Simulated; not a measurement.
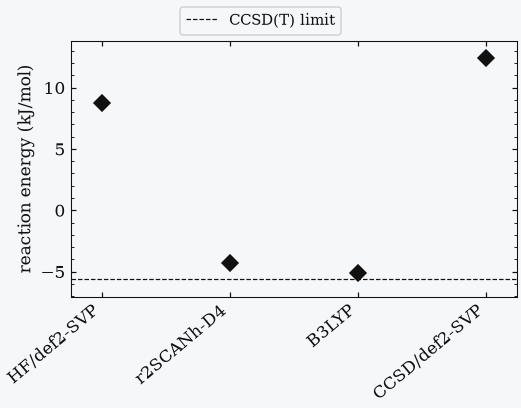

Electronic reaction energy of SiNH₃OBrCl (N[Si](O)(Cl)Br) + BH₂F (BF) → SiNH₃OClF (N[Si](O)(F)Cl) + BH₂Br (BBr) (SMILES in brackets) at several levels (functionals in def2-TZVPP unless a basis is named), isolated molecules at PBE0-D4 triple-zeta geometries, minima by their frequencies, no zero-point or thermal terms. The line is frozen-core CCSD(T) at the basis limit (MP2 extrapolated from triple and quadruple zeta, plus CCSD(T) less MP2 in a smaller set). No dispersion term is added to B3LYP. The distance of HF/def2-SVP and CCSD/def2-SVP to the limit includes basis error.

Question: What range do the values span, the line included?

Answer: From −5.6 kJ/mol (CCSD(T) limit) to 12.4 kJ/mol (CCSD/def2-SVP).

Question: Give the values.

Answer:
```
        level  kJ/mol  less CCSD(T) limit
  HF/def2-SVP     8.7                14.3
   r2SCANh-D4    −4.3                 1.4
        B3LYP    −5.1                 0.5
CCSD/def2-SVP    12.4                18.0
CCSD(T) limit    −5.6                 0.0
```

Caveats: no scalar relativity up to krypton; outer-core shells are correlated without core-valence functions, which makes the correlated values less sure.
